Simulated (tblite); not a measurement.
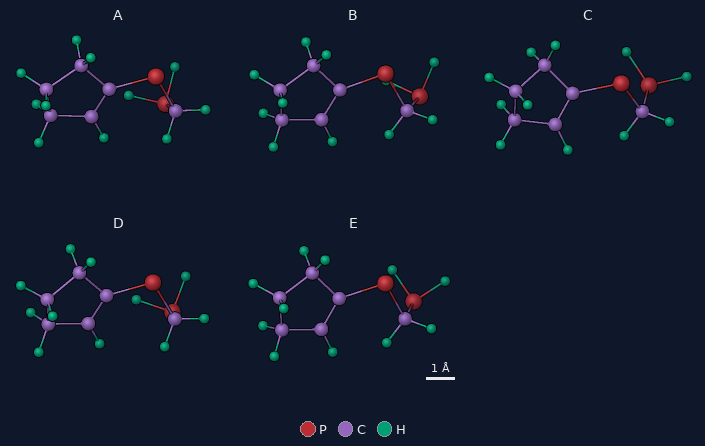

5 geometries from one relaxation of C$_{6}$H$_{11}$P$_{2}$ (charge −1), in shuffled order. A ball-and-stick model, seen at a tilt.

Level of theory: tblite 0.8.0, GFN2-xTB geometry optimisation, gas phase. 

Put them in the order of the run, from the start to the converged end.

Answer. C, E, B, D, A. They are steps 0, 29, 70, 98, 157, at +1.657 eV, +0.196 eV, +0.124 eV, +0.052 eV relative to the last. Over 157 geometry steps the energy falls by 1.657 eV. The largest move after the best rigid fit is that of an H atom, 1.89 Å. Largest moves by element: H 1.89 Å, P 0.83 Å, C 0.50 Å. Some distances before and after: H–P 1.461 → 1.384 Å, H–P 1.442 → 1.387 Å, C–P 1.805 → 1.765 Å, C–P 1.823 → 1.860 Å. Among the angles between lasting bonds that change: H–P–H 109.9° → 91.5°, C–P–H 113.2° → 96.4°, C–P–H 112.2° → 96.5°. Groups turn about C–P by about 30°, C–P by about 25°. Cost: 1.1 s on 1 thread of Arm Neoverse V2, with other jobs on the host.
